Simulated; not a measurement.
**Single-point calculation, with input and output: ZrS$_{2}$**

ZrS$_{2}$ (3 atoms in the cell), computed with DFT, HSE06, plane waves, PAW, no spin polarisation (unnamed code).

The structure was built on a prototype by a generator. The geometry comes from this level: r2scan-rvv10. Figures and captions count atoms from 1; the log counts them from 0 in places.

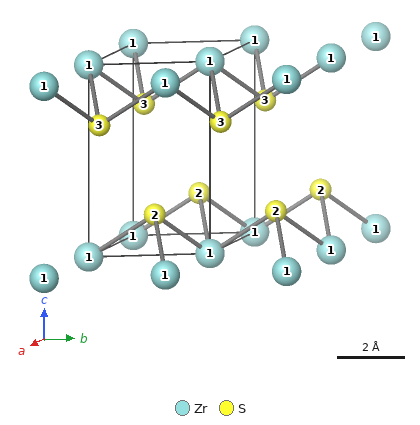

The structure as given in the input (ball-and-stick view of the cell of the calculation, repeated 2 × 2 × 1, seen slightly off an axis; atoms are numbered from 1 in the order of the input). An atom can appear more than once, as a periodic image. Near neighbours in the periodic cell (some may lie outside the picture): Zr has 6 S at 2.57 Å; S has 3 Zr at 2.57 Å.

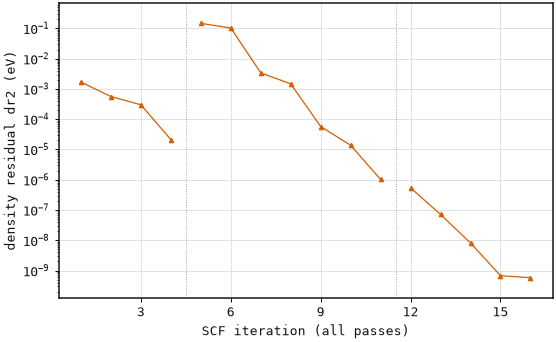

Convergence of the self-consistent field: density residual dr2 against the SCF iteration. The run starts with a semilocal functional; after that each stretch between dotted lines is one SCF of the hybrid functional between two exact rebuilds of the exchange operator by the outer loop. Early passes are stopped at a loose threshold. The passes take 4, 7 and 5 iterations.

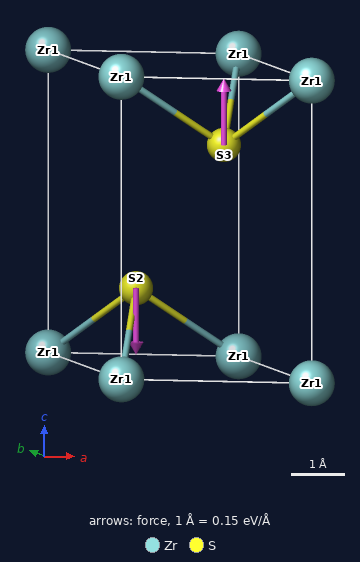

Forces on the atoms as pink arrows (ball-and-stick view of the cell of the calculation, seen slightly off an axis; atoms are numbered from 1 in the order of the input). The largest act on S2, S3 (0.19 eV/Å). The geometry is not a stationary point of this energy.

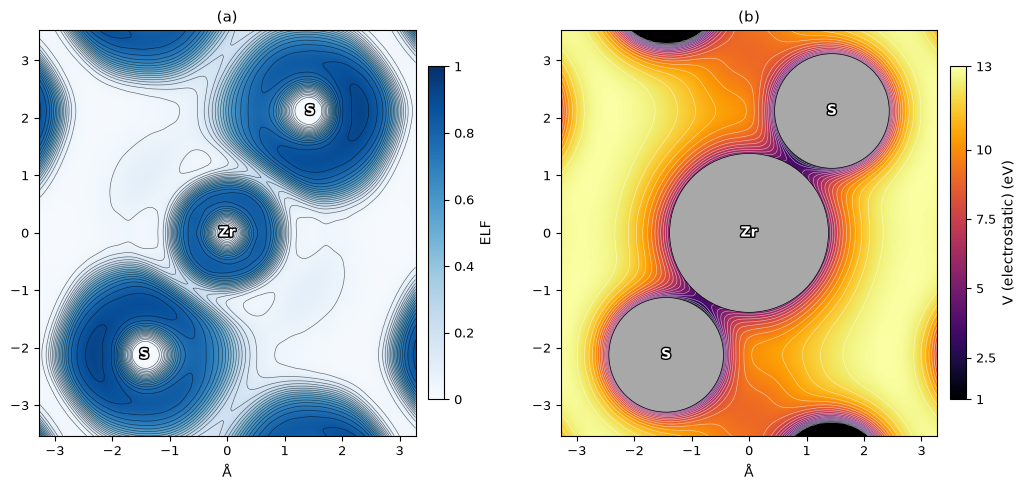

(a) electron localisation function; (b) electrostatic potential (local pseudopotential plus Hartree) felt by an electron on the (110) plane of the conventional cell. Grey discs, where drawn, cover atomic cores. Zr–S (2.57 Å): the ELF is about 0.40 at the midpoint. The strong features right at Zr lie inside the PAW spheres (semicore, d or f shells) and say nothing about bonding. Outside the cores the potential energy rises away from the atoms and is highest about 2.0 Å from the nearest atoms; outside the discs it spans about 11 eV, and its zero is arbitrary. The fields are those of the smooth PAW valence density.

The input and output of the run follow.

### The input
```yaml
crystal:
  lattice:
    - [3.6743990861, 0.0, 0.0]
    - [-1.8371995431, 3.1821229522, 0.0]
    - [0.0, 0.0, 5.8568562897]
  atoms:
    - { symbol: Zr, position: [0.0, 0.0, 0.0] }
    - { symbol: S, position: [0.3333333333, 0.6666666667, 0.2462324589] }
    - { symbol: S, position: [0.6666666667, 0.3333333333, 0.7537675411] }
kpoints:
  mp_grid: { grid: [6, 6, 2] }
  band_path:
    path:
      - [0.0, 0.0, 0.0]
      - [0.5, 0.0, 0.0]
      - [0.3333333333, 0.3333333333, 0.0]
      - [0.0, 0.0, 0.5]
      - [0.5, 0.0, 0.5]
      - [0.3333333333, 0.3333333333, 0.5]
      - [-0.088542, 0.041667, 0.0]
      - [0.0, 0.5, 0.5]
    npoints: 1
hamiltonian:
  xc: hse06
scf:
  occupations: { method: fixed }
  n_extra_bands: 4
output:
  forces: true
  stress: true
  eigenvalues: true
  write_density: true
  write_potential: true
  elf: true
  volumetric_format: npy
```

Launched with:
```bash
dft run input.yaml --threads 4 --pin off --max-ram 3686MiB --backend cpu --events-out ev --progress --plain --runs-dir out
```

### The program's output
```
Warning: output.stress: scf.convergence.dr2_threshold = 1e-7 eV (the SCF's general default) is looser than the 3e-10 eV advised for a printed stress (1e-10 eV for each atom of the cell: 3). What an SCF threshold leaves in a stress goes as its square root, and in the free energy as the threshold itself, and one threshold admits the most on a small cell: of the crystals measured, under no hybrid functional and no lock of the moments, on runs that ended without the residual-converged pass, on stresses that held no estimate of that error, the worst erred by over 100 MPa in a component at 1e-7 eV an atom and by under 5 at 1e-10. Set scf.convergence.dr2_threshold to 3e-10 eV or tighter. The threshold is an SCF's pass mark: one that does not reach it within its budget of iterations ends unconverged, or closes short of it on a stop that the run arms, and scf.convergence.dr2_threshold's page says what that costs each kind of run
Warning: output.stress: scf.exx.energy_threshold = 1e-6 eV is looser than the 3e-8 eV advised for a stress under a hybrid functional (1e-8 eV for each atom of the cell: 3). Every SCF of the exchange loop can meet its threshold on dr2 while the loop round them stops early: no threshold on dr2 bounds what that leaves in the stress. Set scf.exx.energy_threshold to 3e-8 eV or tighter. The threshold is the loop's pass mark: a loop that does not reach it within its budget of cycles ends unconverged, and scf.exx.energy_threshold's page has the law
scf.n_extra_bands = 4 over 12 filled bands (N_el = 24.0): the run solves 16 bands
Engine: dft, aarch64-unknown-linux-gnu
Pseudopotentials: kind: paw
Pseudopotential: Zr, paw, valence charge 12, recommended cutoff 420 eV (normal), Zr.paw
Pseudopotential: S, paw, valence charge 6, recommended cutoff 420 eV (normal), S.paw
Functional definition: HSE06
  parameter a = 0.25
  parameter omega = 0.11/bohr
  exchange = pbe_x - a*pbe_x_sr(omega) + a*exact_x_sr(omega)
  correlation = pbe_c
davidson cushion auto → on  (no smearing: the cushion is to keep the highest requested band from converging to the state above it; pin scf.eigensolver.cushion to override)
Crystal: 3 atoms, lattice volume = 68.481 Å³
Basis set: ecut = 420 eV, 1339 PW (Γ), exchange–correlation on 50×50×80 points (8 copies of the dense FFT grid, shifted against one another)
Bands: 16, of which v1, the nominal top of the filled ones, is band 12 counted from 1 (11 counted from 0)
Symmetry: 12 space group operations
Space group: P-3m1 (ITA 164), of the structure as read, at distance tolerance 4.1e-5 Å
k-points: 14 of 72
Non-local potential: Zr, projectors of the file, l = 0: 3, l = 1: 2, l = 2: 2, l = 3: 2
Non-local potential: S, projectors of the file, l = 0: 2, l = 1: 2, l = 2: 2
PAW form: soft (Blöchl's): semilocal exchange-correlation on the pseudo side does not see the compensation charge
PAW frozen core: Zr, regenerated for the run's functional, and the local potential with it (the file was generated under x = pbe(κ = 0.804, μ = 0.2195149727645171), c = pbe(β = 0.06672455060314922))
PAW frozen core: S, regenerated for the run's functional, and the local potential with it (the file was generated under x = pbe(κ = 0.804, μ = 0.2195149727645171), c = pbe(β = 0.06672455060314922))
PAW one-centre angular grid: Zr, 590 points (default); XC on 64 Gauss nodes
PAW one-centre angular grid: S, 110 points (default); XC on 64 Gauss nodes
Initial density: superposition of atomic densities (neutral atoms: chi_scale 0, normalization atom), corrected by the library's trained network
Initial wavefunctions: pseudopotential atomic-orbital guess
Functional: x = pbe(κ = 0.804, μ = 0.2195149727645171), c = pbe(β = 0.06672455060314922), warm-up for x = pbe(κ = 0.804, μ = 0.2195149727645171) + 0.25 (exact − pbe) at short range (hse, ω = 0.20786987370883472 Å⁻¹), c = pbe(β = 0.06672455060314922); HSE06 as pw.x's `hse` composes it (authors' and Libxc's form: `xc: wpbeh`)
SCF iter   1: F=—  HF=-5992.599109 eV  |F-HF|=—  |Δ(HF+E_count)|=         —  Δρ=1.50e-3  dr2=1.68e-3  ethr=1.77e-3  ⟨swp⟩=5.6  Hψ=978  notcnv=0
preconditioner: auto → none  [insulator: Δε(μ)=0.882 eV  Ē_g=7.785 eV  n_scr=22 (ndim 8)  ℏωp=17.9 eV  f_vac=0.015]
SCF iter   2: F=—  HF=-5992.599828 eV  |F-HF|=—  |Δ(HF+E_count)|=   7.19e-4  Δρ=7.00e-4  dr2=5.60e-4  ethr=6.99e-6  ⟨swp⟩=4.9  Hψ=850  notcnv=0  defer=3
SCF iter   3: F=—  HF=-5992.599897 eV  |F-HF|=—  |Δ(HF+E_count)|=   6.82e-5  Δρ=5.16e-4  dr2=2.99e-4  ethr=2.33e-6  ⟨swp⟩=4.0  Hψ=622  notcnv=0
iter 4 solved again at ethr=9.48e-8 eV; its pass at ethr=1.24e-6 eV (dr2=2.27e-5 eV) is discarded
SCF iter   4: F=-5992.599954 eV  HF=-5992.599922 eV  |F-HF|=3.15e-5  |Δ(HF+E_count)|=   2.56e-5  Δρ=2.20e-4  dr2=2.12e-5  ethr=9.48e-8  ⟨swp⟩=3.0  Hψ=1061  notcnv=0
SCF 1 stopped early in 4 iterations: F = -5992.599954 eV  dr2 = 2.12e-5
  greatest PAW one-centre occupation: 0.995 electrons in one spin orbital (limit 2), on the Zr atom at site 0 (counted from 0), in its partial waves of l = 0
Initial density: handed on by an earlier stage of this run
Initial wavefunctions: those handed on with the density
Functional: x = pbe(κ = 0.804, μ = 0.2195149727645171) + 0.25 (exact − pbe) at short range (hse, ω = 0.20786987370883472 Å⁻¹), c = pbe(β = 0.06672455060314922); HSE06 as pw.x's `hse` composes it (authors' and Libxc's form: `xc: wpbeh`)
Exchange kernel: α = 0.2500, screened, ω = 0.2079 Å⁻¹, Wigner–Seitz truncation, v(0) = 1019.8830 eV·Å³, q-mesh 6×6×2, nearest image of the exchange supercell L = 11.71 Å, pair-density grid 15×15×25, without the augmentation charges, whose exchange is taken in its separable form by FFT convolution over the k-point mesh (sized by the pseudopotential files, 24×24×40 at the most), smooth part of the exact exchange by density-matrix convolution
Frozen-core exchange: fock
SCF iter   1: F=—  HF=-5996.302659 eV  |F-HF|=—  |Δ(HF+E_count)|=         —  Δρ=8.67e-3  dr2=1.47e-1  ethr=8.84e-7  ⟨swp⟩=7.4  Hψ=1277  notcnv=0
preconditioner: auto → none  [insulator: Δε(μ)=1.865 eV  Ē_g=9.473 eV  n_scr=22 (ndim 8)  ℏωp=17.9 eV  f_vac=0.016]
SCF iter   2: F=—  HF=-5996.285193 eV  |F-HF|=—  |Δ(HF+E_count)|=   1.75e-2  Δρ=6.50e-3  dr2=1.03e-1  ethr=8.84e-7  ⟨swp⟩=6.9  Hψ=1187  notcnv=0
SCF iter   3: F=—  HF=-5996.263925 eV  |F-HF|=—  |Δ(HF+E_count)|=   2.13e-2  Δρ=1.77e-3  dr2=3.39e-3  ethr=8.84e-7  ⟨swp⟩=5.9  Hψ=1056  notcnv=0  defer=1
SCF iter   4: F=—  HF=-5996.274322 eV  |F-HF|=—  |Δ(HF+E_count)|=   1.04e-2  Δρ=1.26e-3  dr2=1.47e-3  ethr=8.84e-7  ⟨swp⟩=4.0  Hψ=873  notcnv=0
SCF iter   5: F=—  HF=-5996.273908 eV  |F-HF|=—  |Δ(HF+E_count)|=   4.14e-4  Δρ=3.37e-4  dr2=5.72e-5  ethr=8.84e-7  ⟨swp⟩=4.0  Hψ=764  notcnv=0
SCF iter   6: F=—  HF=-5996.274093 eV  |F-HF|=—  |Δ(HF+E_count)|=   1.85e-4  Δρ=1.44e-4  dr2=1.38e-5  ethr=1.51e-7  ⟨swp⟩=3.6  Hψ=702  notcnv=0
SCF iter   7: F=-5996.274089 eV  HF=-5996.274089 eV  |F-HF|=6.99e-8  |Δ(HF+E_count)|=   4.03e-6  Δρ=1.08e-5  dr2=1.02e-6  ethr=5.36e-8  ⟨swp⟩=3.0  Hψ=591  notcnv=0
SCF 2 stopped early in 7 iterations: F = -5996.274089 eV  dr2 = 1.02e-6
  Residual-converged pass: ⟨swp⟩=3.9  Hψ=646  notcnv=0  max |occ|·‖R‖ = 6.3e-6 eV (tolerance 6.7e-6 eV)  dr2=1.02e-6  dr2_onsite=1.69e-9  max |Δocc| = 0.0e0
  greatest PAW one-centre occupation: 0.993 electrons in one spin orbital (limit 2), on the Zr atom at site 0 (counted from 0), in its partial waves of l = 0
hybrid outer 1: dexx = +1.261e-2 eV, tail = 1.01e-5 eV
Exchange kernel: α = 0.2500, screened, ω = 0.2079 Å⁻¹, Wigner–Seitz truncation, v(0) = 1019.8830 eV·Å³, q-mesh 6×6×2, nearest image of the exchange supercell L = 11.71 Å, pair-density grid 15×15×25, without the augmentation charges, whose exchange is taken in its separable form by FFT convolution over the k-point mesh (sized by the pseudopotential files, 24×24×40 at the most), smooth part of the exact exchange by density-matrix convolution
Frozen-core exchange: fock
SCF iter   1: F=—  HF=-5996.273998 eV  |F-HF|=—  |Δ(HF+E_count)|=         —  Δρ=3.23e-5  dr2=5.39e-7  ethr=2.09e-7  ⟨swp⟩=3.1  Hψ=572  notcnv=0
preconditioner: auto → none  [insulator: Δε(μ)=1.680 eV  Ē_g=9.272 eV  n_scr=22 (ndim 8)  ℏωp=17.9 eV  f_vac=0.016]
SCF iter   2: F=—  HF=-5996.273998 eV  |F-HF|=—  |Δ(HF+E_count)|=   9.83e-8  Δρ=1.29e-5  dr2=7.12e-8  ethr=1.90e-9  ⟨swp⟩=4.0  Hψ=734  notcnv=0
SCF iter   3: F=—  HF=-5996.273998 eV  |F-HF|=—  |Δ(HF+E_count)|=   1.75e-7  Δρ=3.63e-6  dr2=8.14e-9  ethr=2.08e-10  ⟨swp⟩=4.4  Hψ=692  notcnv=0
SCF iter   4: F=—  HF=-5996.273998 eV  |F-HF|=—  |Δ(HF+E_count)|=   2.14e-9  Δρ=4.97e-7  dr2=6.77e-10  ethr=2.87e-11  ⟨swp⟩=3.0  Hψ=641  notcnv=0
SCF iter   5: F=-5996.273998 eV  HF=-5996.273998 eV  |F-HF|=4.80e-10  |Δ(HF+E_count)|=   4.65e-9  Δρ=6.54e-7  dr2=5.83e-10  ethr=1.00e-12  ⟨swp⟩=5.7  Hψ=809  notcnv=0
SCF 3 converged in 5 iterations: F = -5996.273998 eV  dr2 = 5.83e-10
  Residual-converged pass: ⟨swp⟩=2.0  Hψ=444  notcnv=0  max |occ|·‖R‖ = 5.4e-7 eV (tolerance 5.4e-7 eV)  dr2=5.83e-10  dr2_onsite=8.08e-12  max |Δocc| = 0.0e0
hybrid outer 2: dexx = +2.466e-7 eV, tail = 3.86e-9 eV, Δε = 7.15e-4 eV (about 1.40e-5 eV left of the loop's levels), ΔF = 3.55e-3 eV/Å (tail 2.84e-4)
the search or the solves at the SCF's close seem to have found levels that the self-consistency loop had missed (the run counts 1). By its estimate they hold under 1e-12 electrons; where the run keeps them, the occupations were computed again with them
NSCF: frozen V_eff on 8 k-points
hybrid SCF converged: 2 outer / 12 inner (+4 warm-up), last move |dexx| = 2.47e-7 eV, tail = 3.86e-9 eV
Stability not checked: this state was not tested for a lower state beside it, because the functional holds exact exchange (a hybrid, or Hartree-Fock), whose exchange loop this test does not read (fock_operator; see scf.lower_state_search)
Free energy (F): -5996.273998 eV
Frozen-core exchange: fock
Harris-Foulkes:  -5996.273998 eV  (|F-HF|=4.80e-10)
Internal energy: -5996.273998 eV  (E = F + TS)
E sigma→0 (E₀):  -5996.273998 eV
Fermi energy:    6.557715 eV
--- Per-component energies (eV) ---
  E_band       = -205.908592
  E_kinetic    = 545.357285
  E_local      = -1293.167494  (includes V_loc(G=0)·N_el)
  E_nonlocal   = 132.920855
  E_hartree    = 449.960685
  E_xc         = -286.498979
  E_vxc        = -293.502178  (∫ρ·V_xc dr)
  E_exx        = -54.104823  (= α·E_x^exact, valence–valence)
  E_paw        = -4173.008061  (= ΣΔE_a)
  E_vpaw       = -89.229604  (= ΣTr[D̂ρ^β])
  E_aug_tail   = 0.000026  (compensation charges beyond the density's cutoff)
  E_ewald      = -1317.152698
  E_core_change = -0.580796  (= ΣΔE_core)
  E_smearing   = -0.000000  (= −TS)
  E_closure    = -0.000000  (closes the sum)
  Σ components = -5996.273998   (vs F -5996.273998, Δ=-9.09e-13)
--- Forces (eV/Å), atoms counted from 1 ---
  atom   1  Zr     0.00000000    -0.00000000    -0.00000000
  atom   2  S     -0.00000000     0.00000000    -0.19345322
  atom   3  S      0.00000000    -0.00000000     0.19345322
  max |Σ_I F_I| component: 3.70e-17 eV/Å
--- Stress (GPa, compression-positive) ---
       -0.080674      -0.000000       0.000000
       -0.000000      -0.080674      -0.000000
        0.000000      -0.000000       0.573333
  P = ⅓ Tr σ = 0.1373 GPa (1.373 kbar)
--- Band table (eV; the first three rows and the last of 14) ---
  k-point 0: bands = ["-45.9159", "-22.5928", "-22.4131", "-22.4131", "-7.5835", "-5.9008", "1.6080", "3.3516", "3.3516", "6.3703", "6.3703", "6.5577", "8.9390", "8.9390", "9.8596", "12.3960"]
  k-point 1: bands = ["-45.9158", "-22.5928", "-22.4131", "-22.4131", "-7.2886", "-6.3490", "2.8708", "3.3984", "3.3984", "4.5747", "6.2153", "6.2153", "8.8976", "8.8976", "10.2037", "12.8376"]
  k-point 2: bands = ["-45.9105", "-22.5763", "-22.4919", "-22.4301", "-7.2766", "-5.9834", "2.0236", "3.1279", "3.5199", "4.8261", "5.7493", "6.4533", "8.9567", "9.6936", "10.1615", "12.0215"]
  k-point 13: bands = ["-45.8915", "-22.6249", "-22.6249", "-22.5180", "-6.1300", "-6.1300", "2.5886", "2.5886", "3.0721", "4.2307", "4.5186", "4.5186", "9.7729", "10.3888", "10.3888", "13.1015"]
```

### File rho_z.tsv
```
# z_ang	rho[e/angstrom^3]
# format = dft-planar-average/11
# lattice	3.674399086	0.000000000	0.000000000
# lattice	-1.837199543	3.182122952	0.000000000
# lattice	0.000000000	0.000000000	5.856856290
# sites	3
# site	40	0.000000000	0.000000000	0.000000000
# site	16	-0.000000000	2.121415301	1.442148126
# site	16	1.837199543	1.060707651	4.414708164
0.000000	7.510665e-1
0.146421	7.434643e-1
0.292843	7.062471e-1
0.439264	6.255564e-1
0.585686	5.247149e-1
0.732107	4.461732e-1
0.878528	4.082688e-1
1.024950	3.956645e-1
1.171371	3.848789e-1
1.317793	3.682754e-1
1.464214	3.516675e-1
1.610635	3.376625e-1
1.757057	3.184761e-1
1.903478	2.837284e-1
2.049900	2.324466e-1
2.196321	1.747333e-1
2.342743	1.230774e-1
2.489164	8.433387e-2
2.635585	5.902416e-2
2.782007	4.504784e-2
2.928428	4.061064e-2
3.074850	4.504784e-2
3.221271	5.902416e-2
3.367692	8.433387e-2
3.514114	1.230774e-1
3.660535	1.747333e-1
3.806957	2.324466e-1
3.953378	2.837284e-1
4.099799	3.184761e-1
4.246221	3.376625e-1
4.392642	3.516675e-1
4.539064	3.682754e-1
4.685485	3.848789e-1
4.831906	3.956645e-1
4.978328	4.082688e-1
5.124749	4.461732e-1
5.271171	5.247149e-1
5.417592	6.255564e-1
5.564013	7.062471e-1
5.710435	7.434643e-1
```

### Summary

```tsv
quantity	value
outcome	converged
space group (tolerance 0.01 Å)	P-3m1 (164)
electrons treated	24
free energy	−5996.2740 eV
Fermi energy	6.558 eV
gap on the k-point mesh	1.68 eV
pressure	0.14 GPa
largest force (length of the vector)	0.193 eV/Å
hardware	4 threads of Arm Neoverse V2, 24 GiB of memory available, shared host
wall time	25 s (CPU time 88 s)
peak memory	1 GiB
```

### Remarks

Warnings of the run: the exchange loop's threshold is looser than advised for the stress; the SCF threshold is looser than advised for the printed stress.
